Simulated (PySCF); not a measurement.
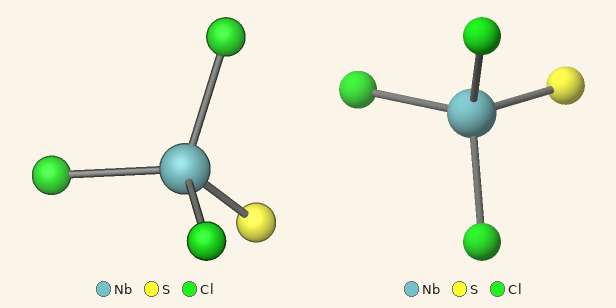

The same structure drawn twice, from different directions.

Charge 0, singlet. The computed structure is the end point of a PBE0/def2-SVP with core potentials optimisation.

Describe the molecule.

The molecule is NbSCl3. This geometry has C3v symmetry. Coordination: 1 Nb tetrahedral.

The search tried a few shapes and spins; others may lie lower.

Cost: the calculation behind this (5 atoms in its input) took 1.7 min (wall time) on 2 threads of Arm Neoverse N1. The host was shared with other jobs, which can slow a run.
